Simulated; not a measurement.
## W(100) / 1 layer NaF / W(100): current against voltage

How much leaks through the barrier in W(100) / 1 layer NaF / W(100)?

Method: plane-wave DFT, PBE+D3(BJ), PAW files; relaxation of a short slab with its lowest layers held; PAW set soft_1, in the first sound run; inputs show where later runs differ.

## (1) Starting point

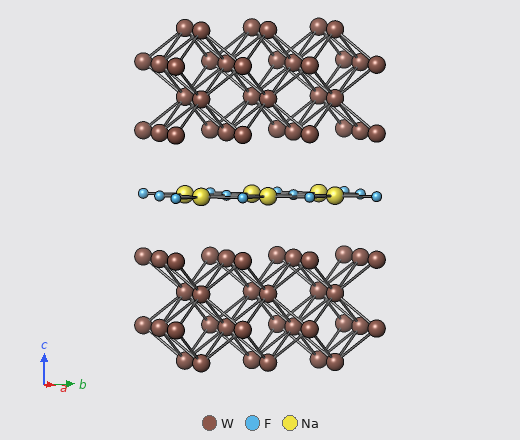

Start, viewed from the side, with the c axis up; tungsten brown, fluorine blue, sodium yellow. 2×3×1 cells are drawn. Some periodic images of atoms are drawn too.

The cell holds 10 atoms: 8 W, 1 F and 1 Na. Cell: a = 3.165 Å, b = 3.165 Å, c = 30.294 Å, α = 90.0°, β = 90.0°, γ = 90.0°. It derives from NaF and W. Vacuum lies along c.

Structure file:

```cif
data_structure
_symmetry_space_group_name_H-M 'P 1'
_symmetry_Int_Tables_number 1
_cell_length_a 3.1648
_cell_length_b 3.1648
_cell_length_c 30.2944
_cell_angle_alpha 90.000
_cell_angle_beta 90.000
_cell_angle_gamma 90.000
_cell_volume 303.43
loop_
_atom_site_label
_atom_site_type_symbol
_atom_site_fract_x
_atom_site_fract_y
_atom_site_fract_z
_atom_site_occupancy
W1 W 0.50000 0.50000 0.19806 1
W2 W 0.00000 0.00000 0.25029 1
W3 W 0.50000 0.50000 0.30252 1
W4 W 0.00000 0.00000 0.35476 1
F5 F 0.00000 0.00000 0.45049 1
Na6 Na 0.50000 0.50000 0.45049 1
W7 W 0.00000 0.00000 0.54621 1
W8 W 0.50000 0.50000 0.59845 1
W9 W 0.00000 0.00000 0.65068 1
W10 W 0.50000 0.50000 0.70292 1
```

## (2) Relaxation of a short slab

The distances at the junction aren't known in advance. A short slab of four layers a side finds them cheaply; its lowest layers are held. D3(BJ) dispersion is added in case the barrier binds weakly; it also acts between the metal's atoms, where it tends to overbind.

input.yaml

```yaml
crystal:
  lattice:
    - [3.1648, 0.0, 0.0]
    - [0.0, 3.1648, 0.0]
    - [0.0, 0.0, 30.2944]
  atoms:
    - { symbol: W, position: [0.5, 0.5, 0.1980564065] }
    - { symbol: W, position: [0.0, 0.0, 0.2502904827] }
    - { symbol: W, position: [0.5, 0.5, 0.302524559] }
    - { symbol: W, position: [0.0, 0.0, 0.3547586353] }
    - { symbol: F, position: [0.0, 0.0, 0.4504858984] }
    - { symbol: Na, position: [0.5, 0.5, 0.4504858984] }
    - { symbol: W, position: [0.0, 0.0, 0.5462131615] }
    - { symbol: W, position: [0.5, 0.5, 0.5984472378] }
    - { symbol: W, position: [0.0, 0.0, 0.650681314] }
    - { symbol: W, position: [0.5, 0.5, 0.7029153903] }
kpoints:
  mp_grid: { grid: [8, 8, 1] }
hamiltonian:
  xc: pbe
  dispersion: d3bj
  pseudopotentials: { kind: paw, paw: { folder: soft_1 } }
scf:
  occupations: { method: fermi_dirac, width: 0.1 }
relax:
  f_tol: 0.03
  max_steps: 80
  constraints: [{ sites: [0, 1] }]
output:
  write_potential: true
  write_density: true
  volumetric_format: npy
```

Command:

```
$ dft run input.yaml --threads 4 --pin off --max-ram 15360MiB --backend cpu --events-out ev --progress --plain --runs-dir out
```

Numbers of over 12 decimals in the logs are rounded to 6 here.

Output:

```text
Warning: crystal.symmetry: narrowed to the stabiliser of the relax constraints — unitary ops 16 → 8; lowered at sites 0, 1, 8, 9 (the operations that carried what is held of a site onto what its image site leaves free; the constrained walk keeps no symmetry that its constraints do not admit)
Engine: dft, aarch64-unknown-linux-gnu
Pseudopotentials: kind: paw
Pseudopotential: W, paw, valence charge 14, recommended cutoff 420 eV (normal), soft_1/W.paw
Pseudopotential: F, paw, valence charge 7, recommended cutoff 420 eV (normal), soft_1/F.paw
Pseudopotential: Na, paw, valence charge 9, recommended cutoff 420 eV (normal), soft_1/Na.paw
Functional definition: PBE
  parameter kappa = 0.804
  parameter beta = 0.066725
  exchange = pbe_x(kappa = kappa, mu = beta*pi^2/3)
  correlation = pbe_c(beta = beta)
Crystal: 10 atoms, lattice volume = 303.427 Å³
Basis set: ecut = 420 eV, 5973 PW (Γ), exchange–correlation on 48×48×432 points (8 copies of the dense FFT grid, shifted against one another)
Bands: 77, of which v1, the nominal top of the filled ones, is band 64 counted from 1 (63 counted from 0)
Symmetry: 8 space group operations
k-points: 15 of 64
Non-local potential: W, projectors of the file, l = 0: 3, l = 1: 2, l = 2: 2, l = 3: 1
Non-local potential: F, projectors of the file, l = 0: 2, l = 1: 2, l = 2: 1
Non-local potential: Na, projectors of the file, l = 0: 3, l = 1: 2, l = 2: 1
PAW form: soft (Blöchl's): semilocal exchange-correlation on the pseudo side does not see the compensation charge
PAW one-centre angular grid: W, 590 points (default); XC on 64 Gauss nodes
PAW one-centre angular grid: F, 110 points (default); XC on 64 Gauss nodes
PAW one-centre angular grid: Na, 110 points (default); XC on 64 Gauss nodes
Initial density: superposition of atomic densities (neutral atoms: chi_scale 0, normalization atom)
Initial wavefunctions: pseudopotential atomic-orbital guess
Functional: x = pbe(κ = 0.804, μ = 0.219515), c = pbe(β = 0.066725)
SCF iter   1: F=—  HF=-85385.236979 eV  |F-HF|=—  |Δ(HF+E_count)|=         —  Δρ=6.15e-2  dr2=5.67e1  ethr=3.10e-3  ⟨swp⟩=8.2  Hψ=4944  notcnv=0
preconditioner: auto → LDOS  [metal: Δε(μ)=0.076 eV  Ē_g=5.246 eV  σ=0.100 eV  W_gap=0.18  n_scr=74 (ndim 8)  ℏωp=15.7 eV  f_vac=0.374  D(μ)=7.16/eV (n_scr^D=38)  β→1.0]
SCF iter   2: F=—  HF=-85383.855821 eV  |F-HF|=—  |Δ(HF+E_count)|=    1.38e0  Δρ=7.38e-2  dr2=1.03e2  ethr=3.10e-3  ⟨swp⟩=6.4  Hψ=3562  notcnv=0  defer=1
SCF iter   3: F=—  HF=-85378.744496 eV  |F-HF|=—  |Δ(HF+E_count)|=    5.11e0  Δρ=1.03e-2  dr2=1.55e0  ethr=3.10e-3  ⟨swp⟩=4.4  Hψ=3132  notcnv=0  defer=3
SCF iter   4: F=—  HF=-85378.648860 eV  |F-HF|=—  |Δ(HF+E_count)|=   9.56e-2  Δρ=2.90e-3  dr2=1.02e-1  ethr=1.21e-3  ⟨swp⟩=2.8  Hψ=1911  notcnv=0  defer=1
SCF iter   5: F=—  HF=-85378.644919 eV  |F-HF|=—  |Δ(HF+E_count)|=   3.94e-3  Δρ=1.76e-3  dr2=4.71e-2  ethr=8.00e-5  ⟨swp⟩=2.0  Hψ=1600  notcnv=0  defer=1
SCF iter   6: F=—  HF=-85378.644487 eV  |F-HF|=—  |Δ(HF+E_count)|=   4.32e-4  Δρ=4.97e-4  dr2=6.69e-3  ethr=3.68e-5  ⟨swp⟩=1.9  Hψ=1213  notcnv=0  defer=1
SCF iter   7: F=—  HF=-85378.644585 eV  |F-HF|=—  |Δ(HF+E_count)|=   9.86e-5  Δρ=1.69e-4  dr2=3.97e-4  ethr=5.22e-6  ⟨swp⟩=2.0  Hψ=1401  notcnv=0  defer=1
SCF iter   8: F=—  HF=-85378.644609 eV  |F-HF|=—  |Δ(HF+E_count)|=   2.38e-5  Δρ=1.64e-4  dr2=1.21e-4  ethr=3.10e-7  ⟨swp⟩=2.9  Hψ=1676  notcnv=0  defer=1
SCF iter   9: F=—  HF=-85378.644599 eV  |F-HF|=—  |Δ(HF+E_count)|=   1.00e-5  Δρ=3.05e-5  dr2=2.72e-5  ethr=9.44e-8  ⟨swp⟩=2.0  Hψ=1387  notcnv=0  defer=1
SCF iter  10: F=-85378.644599 eV  HF=-85378.644600 eV  |F-HF|=7.89e-7  |Δ(HF+E_count)|=   8.32e-7  Δρ=1.13e-5  dr2=1.04e-6  ethr=1.76e-8  ⟨swp⟩=12.7  Hψ=9932  notcnv=0
SCF 1 converged in 10 iterations: F = -85378.644599 eV  dr2 = 1.04e-6
  greatest PAW one-centre occupation: 0.999 electrons in one spin orbital (limit 2), on the W atom at site 8 (counted from 0), in its partial waves of l = 0
relax step   1: F+E_penalty+E_count = -85378.64459924 eV  Δ(F+E_penalty+E_count) = +0.000e0 eV  max|allowed force component| = 1.832e0 eV/Å  Δτ_max = 0.0000 Å  (10 SCF iters, dr2 threshold 2.25e-5 eV, accepted)
Initial density: handed on by an earlier stage of this run
Initial wavefunctions: those handed on with the density
SCF iter   1: F=—  HF=-85379.225969 eV  |F-HF|=—  |Δ(HF+E_count)|=         —  Δρ=1.72e-2  dr2=6.77e0  ethr=3.10e-3  ⟨swp⟩=6.0  Hψ=2953  notcnv=0
preconditioner: auto → LDOS  [metal: Δε(μ)=0.015 eV  Ē_g=4.673 eV  σ=0.100 eV  W_gap=0.04  n_scr=74 (ndim 8)  ℏωp=15.7 eV  f_vac=0.385  D(μ)=9.59/eV (n_scr^D=74)  β→1.0]
SCF iter   2: F=—  HF=-85379.099580 eV  |F-HF|=—  |Δ(HF+E_count)|=   1.26e-1  Δρ=6.78e-3  dr2=4.17e-1  ethr=3.10e-3  ⟨swp⟩=2.0  Hψ=1822  notcnv=0
SCF iter   3: F=—  HF=-85379.056760 eV  |F-HF|=—  |Δ(HF+E_count)|=   4.28e-2  Δρ=3.30e-3  dr2=8.05e-2  ethr=3.26e-4  ⟨swp⟩=2.2  Hψ=2020  notcnv=0
SCF iter   4: F=—  HF=-85379.043681 eV  |F-HF|=—  |Δ(HF+E_count)|=   1.31e-2  Δρ=4.99e-4  dr2=1.33e-3  ethr=6.29e-5  ⟨swp⟩=2.2  Hψ=1836  notcnv=0
SCF iter   5: F=—  HF=-85379.043743 eV  |F-HF|=—  |Δ(HF+E_count)|=   6.25e-5  Δρ=2.29e-4  dr2=2.41e-4  ethr=1.04e-6  ⟨swp⟩=2.9  Hψ=1861  notcnv=0
SCF iter   6: F=-85379.043771 eV  HF=-85379.043790 eV  |F-HF|=1.98e-5  |Δ(HF+E_count)|=   4.71e-5  Δρ=7.91e-5  dr2=3.91e-5  ethr=7.81e-8  ⟨swp⟩=12.0  Hψ=11268  notcnv=0
SCF 2 converged in 6 iterations: F = -85379.043771 eV  dr2 = 3.91e-5
relax step   2: F+E_penalty+E_count = -85379.04377065 eV  Δ(F+E_penalty+E_count) = -3.992e-1 eV  max|allowed force component| = 1.279e0 eV/Å  Δτ_max = 0.1945 Å  (6 SCF iters, dr2 threshold 1.00e-4 eV, accepted)
SCF iter   1: F=—  HF=-85379.453270 eV  |F-HF|=—  |Δ(HF+E_count)|=         —  Δρ=1.85e-2  dr2=1.03e1  ethr=3.10e-3  ⟨swp⟩=5.7  Hψ=3018  notcnv=0
preconditioner: auto → LDOS  [metal: Δε(μ)=0.067 eV  Ē_g=4.628 eV  σ=0.100 eV  W_gap=0.16  n_scr=74 (ndim 8)  ℏωp=15.7 eV  f_vac=0.389  D(μ)=9.45/eV (n_scr^D=74)  β→1.0]
SCF iter   2: F=—  HF=-85379.251207 eV  |F-HF|=—  |Δ(HF+E_count)|=   2.02e-1  Δρ=7.17e-3  dr2=9.22e-1  ethr=3.10e-3  ⟨swp⟩=2.0  Hψ=1482  notcnv=0  defer=1
SCF iter   3: F=—  HF=-85379.216731 eV  |F-HF|=—  |Δ(HF+E_count)|=   3.45e-2  Δρ=2.93e-3  dr2=8.67e-2  ethr=7.20e-4  ⟨swp⟩=2.1  Hψ=1735  notcnv=0  defer=1
SCF iter   4: F=—  HF=-85379.210396 eV  |F-HF|=—  |Δ(HF+E_count)|=   6.33e-3  Δρ=5.75e-4  dr2=1.15e-3  ethr=6.78e-5  ⟨swp⟩=2.0  Hψ=1568  notcnv=0  defer=1
SCF iter   5: F=—  HF=-85379.210226 eV  |F-HF|=—  |Δ(HF+E_count)|=   1.70e-4  Δρ=2.26e-4  dr2=2.63e-4  ethr=8.98e-7  ⟨swp⟩=3.0  Hψ=1990  notcnv=0  defer=1
SCF iter   6: F=-85379.210224 eV  HF=-85379.210238 eV  |F-HF|=1.34e-5  |Δ(HF+E_count)|=   1.15e-5  Δρ=5.63e-5  dr2=2.63e-5  ethr=7.81e-8  ⟨swp⟩=12.1  Hψ=11110  notcnv=0
SCF 3 converged in 6 iterations: F = -85379.210224 eV  dr2 = 2.63e-5
relax step   3: F+E_penalty+E_count = -85379.21022438 eV  Δ(F+E_penalty+E_count) = -1.665e-1 eV  max|allowed force component| = 3.323e-1 eV/Å  Δτ_max = 0.1943 Å  (6 SCF iters, dr2 threshold 1.00e-4 eV, accepted)
[...]
relax step   4: F+E_penalty+E_count = -85379.31250040 eV  Δ(F+E_penalty+E_count) = -1.023e-1 eV  max|allowed force component| = 3.349e-1 eV/Å  Δτ_max = 0.1948 Å  (7 SCF iters, dr2 threshold 7.45e-6 eV, accepted)
[...]
relax step   5: F+E_penalty+E_count = -85379.49029837 eV  Δ(F+E_penalty+E_count) = -1.778e-1 eV  max|allowed force component| = 5.784e-1 eV/Å  Δτ_max = 0.1932 Å  (8 SCF iters, dr2 threshold 7.57e-6 eV, accepted)
[...]
relax step   6: F+E_penalty+E_count = -85379.51571681 eV  Δ(F+E_penalty+E_count) = -2.542e-2 eV  max|allowed force component| = 1.661e0 eV/Å  Δτ_max = 0.1942 Å  (6 SCF iters, dr2 threshold 1.00e-4 eV, accepted)
[...]
relax step   7: F+E_penalty+E_count = -85379.64695844 eV  Δ(F+E_penalty+E_count) = -1.312e-1 eV  max|allowed force component| = 3.151e-1 eV/Å  Δτ_max = 0.1945 Å  (6 SCF iters, dr2 threshold 1.00e-4 eV, accepted)
[...]
relax step   8: F+E_penalty+E_count = -85379.65699521 eV  Δ(F+E_penalty+E_count) = -1.004e-2 eV  max|allowed force component| = 1.663e-1 eV/Å  Δτ_max = 0.1944 Å  (6 SCF iters, dr2 threshold 6.21e-6 eV, accepted)
[...]
relax step   9: F+E_penalty+E_count = -85379.66063044 eV  Δ(F+E_penalty+E_count) = -3.635e-3 eV  max|allowed force component| = 5.274e-2 eV/Å  Δτ_max = 0.0609 Å  (6 SCF iters, dr2 threshold 1.73e-6 eV, accepted)
SCF iter   1: F=—  HF=-85379.660655 eV  |F-HF|=—  |Δ(HF+E_count)|=         —  Δρ=7.13e-4  dr2=1.93e-2  ethr=7.67e-5  ⟨swp⟩=2.0  Hψ=1688  notcnv=0
preconditioner: auto → LDOS  [metal: Δε(μ)=0.020 eV  Ē_g=4.891 eV  σ=0.100 eV  W_gap=0.05  n_scr=74 (ndim 8)  ℏωp=15.7 eV  f_vac=0.406  D(μ)=10.74/eV (n_scr^D=84)  β→1.0]
SCF iter   2: F=—  HF=-85379.660387 eV  |F-HF|=—  |Δ(HF+E_count)|=   2.68e-4  Δρ=1.95e-4  dr2=3.83e-4  ethr=1.51e-5  ⟨swp⟩=1.1  Hψ=1340  notcnv=0
SCF iter   3: F=—  HF=-85379.660381 eV  |F-HF|=—  |Δ(HF+E_count)|=   6.32e-6  Δρ=1.20e-4  dr2=1.96e-4  ethr=2.99e-7  ⟨swp⟩=2.7  Hψ=1872  notcnv=0
SCF iter   4: F=—  HF=-85379.660357 eV  |F-HF|=—  |Δ(HF+E_count)|=   2.34e-5  Δρ=1.79e-5  dr2=3.17e-6  ethr=1.53e-7  ⟨swp⟩=2.0  Hψ=1523  notcnv=0
SCF iter   5: F=—  HF=-85379.660727 eV  |F-HF|=—  |Δ(HF+E_count)|=   3.70e-4  Δρ=1.01e-5  dr2=1.33e-6  ethr=2.47e-9  ⟨swp⟩=3.0  Hψ=2502  notcnv=0
SCF iter   6: F=-85379.660727 eV  HF=-85379.660727 eV  |F-HF|=5.74e-8  |Δ(HF+E_count)|=   1.16e-7  Δρ=2.88e-6  dr2=8.40e-8  ethr=7.81e-11  ⟨swp⟩=10.0  Hψ=9072  notcnv=0
SCF 10 converged in 6 iterations: F = -85379.660727 eV  dr2 = 8.40e-8
relax step  10: F+E_penalty+E_count = -85379.66072727 eV  Δ(F+E_penalty+E_count) = -9.683e-5 eV  max|allowed force component| = 2.615e-2 eV/Å  Δτ_max = 0.0060 Å  (6 SCF iters, accepted)
NSCF: frozen V_eff on 15 k-points
the search or the solves at the SCF's close seem to have found levels that the self-consistency loop had missed (the run counts 1). By its estimate they hold under 1e-12 electrons; where the run keeps them, the occupations were computed again with them
WARN: The output density's exchange-correlation potential varies sharply where the density is thin. Do not read a vacuum level from v_tot or v_xc, or from such a field of the output density. On a cell that repeats whose density bears no net charge and no dipole along the vacuum's axis use v_es (v_loc + v_h of the components); under efield.dipole_correction with no amplitude use v_es + v_field, which holds any externa [...]
SCF converged after 6 iterations
Free energy (F): -85379.660727 eV
Harris-Foulkes:  -85379.660727 eV  (|F-HF|=5.74e-8)
Internal energy: -85379.311548 eV  (E = F + TS)
E sigma→0 (E₀):  -85379.486137 eV
Entropy (-TS):   -0.349180 eV (-34.918 meV/atom)
Fermi energy:    7.815749 eV
--- Per-component energies (eV) ---
  E_band       = -2467.616558
  E_kinetic    = 3680.437741
  E_local      = -154735.650824  (includes V_loc(G=0)·N_el)
  E_nonlocal   = 167.492727
  E_hartree    = 75939.160407
  E_xc         = -2247.539995
  E_vxc        = -1986.211628  (∫ρ·V_xc dr)
  E_paw        = -69121.516155  (= ΣΔE_a)
  E_vpaw       = -1471.967203  (= ΣTr[D̂ρ^β])
  E_aug_tail   = 0.001982  (compensation charges beyond the density's cutoff)
  E_ewald      = 60942.633587
  E_disp       = -4.331016  (pairwise vdW)
  E_smearing   = -0.349180  (= −TS)
  E_closure    = -0.000000  (closes the sum)
  Σ components = -85379.660727   (vs F -85379.660727, Δ=0.00e0)
--- Forces (eV/Å), atoms counted from 1 ---
  atom   1  W      0.00000000     0.00000000     1.90372464
  atom   2  W      0.00000000     0.00000000    -1.90923598
  atom   3  W     -0.00000000     0.00000000     0.02615222
  atom   4  W      0.00000000     0.00000000    -0.01846064
  atom   5  F      0.00000000     0.00000000    -0.00013544
  atom   6  Na     0.00000000     0.00000000     0.00062403
  atom   7  W      0.00000000     0.00000000    -0.00346832
  atom   8  W      0.00000000     0.00000000    -0.00430670
  atom   9  W      0.00000000     0.00000000     0.00672155
  atom  10  W      0.00000000     0.00000000    -0.00177571
  max |Σ_I F_I| component: 1.60e-4 eV/Å
--- Band table (eV; the first three rows and the last of 15) ---
  k-point 0: bands = [... 60 lower, 7.5607, 7.5828, 7.6164, 7.6451, 7.6451, 7.7125, 7.7125, 8.0280, ... 9 higher]
  k-point 1: bands = [... 60 lower, 7.3746, 7.7059, 7.7853, 7.8314, 7.8434, 7.8873, 8.0450, 8.1466, ... 9 higher]
  k-point 2: bands = [... 60 lower, 7.2102, 7.2176, 7.6234, 7.6304, 7.6315, 7.7779, 8.5195, 8.6294, ... 9 higher]
  k-point 14: bands = [... 60 lower, 9.1603, 9.1603, 9.3695, 9.3695, 9.7418, 9.8210, 9.8430, 10.2784, ... 9 higher]
--- Relaxed structure (10 steps of the walk, 10 accepted, 0 SCFs on fresh bases) ---
  F+E_penalty+E_count = -85379.66072727 eV   max|allowed force component| = 2.615e-2 eV/Å
  atoms:
    - { symbol: W, position: [0.5, 0.5, 0.198056] }
    - { symbol: W, position: [0.0, 0.0, 0.25029048274] }
    - { symbol: W, position: [0.5, 0.5, 0.304871] }
    - { symbol: W, position: [0, 0.0, 0.350870] }
    - { symbol: F, position: [0, 0.0, 0.455775] }
    - { symbol: Na, position: [0.5, 0.5, 0.437362] }
    - { symbol: W, position: [0, 0.0, 0.526324] }
    - { symbol: W, position: [0.5, 0.5, 0.571648] }
    - { symbol: W, position: [0, 0.0, 0.628912] }
    - { symbol: W, position: [0.5, 0.5, 0.673862] }
```

Elapsed: 89 s, on 4 threads of Arm Neoverse V1, shared host; peak memory 0.91 GiB; 5.8 min of CPU time.

Relaxation path:

```csv
step,energy less that of the first step (eV),largest force component (eV/Å)
1,0.0000,1.8316
2,-0.3992,1.2788
3,-0.5656,0.3323
4,-0.6679,0.3349
5,-0.8457,0.5784
6,-0.8711,1.6611
7,-1.0024,0.3151
8,-1.0124,0.1663
9,-1.0160,0.0527
10,-1.0161,0.0262
```

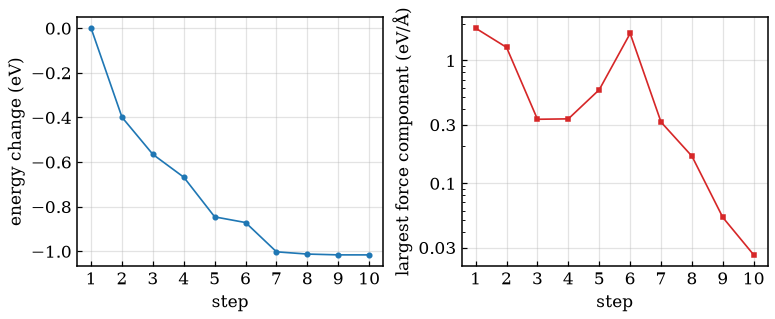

Energy and largest force along the relaxation.

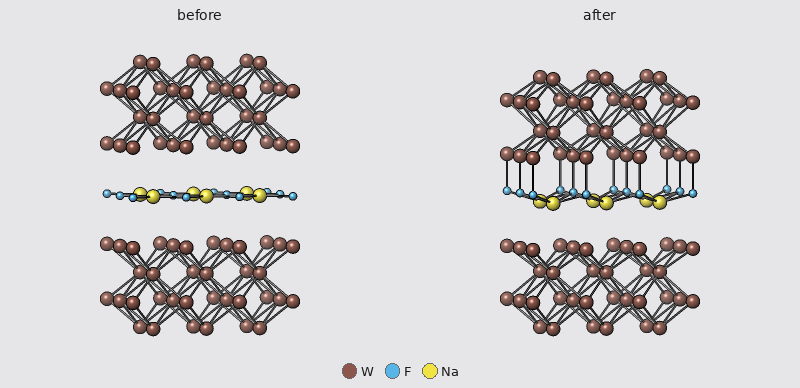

Before and after, at one scale.

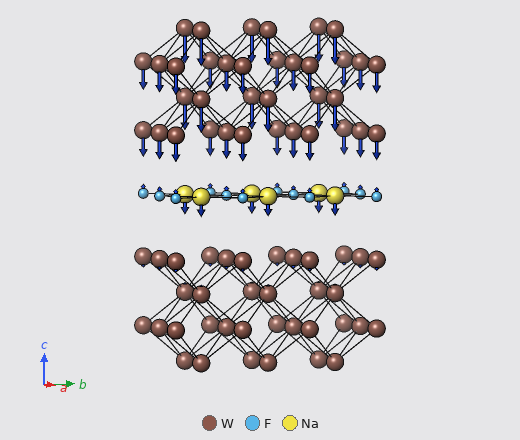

Displacements in the relaxation, exaggerated; the longest in the cell stands for 0.88 Å. 2×3×1 cells are drawn. Some periodic images of atoms are drawn too.

The atoms that moved most (Å):

```csv
atom,dx,dy,dz,length
W10,0.000,0.000,-0.880,0.880
W8,0.000,0.000,-0.812,0.812
W9,0.000,0.000,-0.659,0.659
W7,0.000,0.000,-0.603,0.603
Na6,0.000,0.000,-0.398,0.398
F5,0.000,0.000,0.160,0.160
W4,0.000,0.000,-0.118,0.118
W3,0.000,0.000,0.071,0.071
```

This step gave:

```yaml
free_energy: -85379.6607 eV
energy_at_zero_smearing: -85379.4861 eV
fermi_energy: 7.816 eV
```

One spacing between layers goes from 2.90 Å at the start to 2.14 Å. The largest force component on a free atom ends at 0.026 eV/Å, under the tolerance of 0.03, after 10 steps.

(Part 1 of 2 ends here.)

[Logs are printed without paths, hosts, clocks, repeated set-up lines and the standing remarks that a program may print on its own settings, such as how far it seeks lower states.]

[Hosts, paths, dates, database ids (printed as entryN), source tags and the programs' standing remarks are cut or masked in the printed files.]
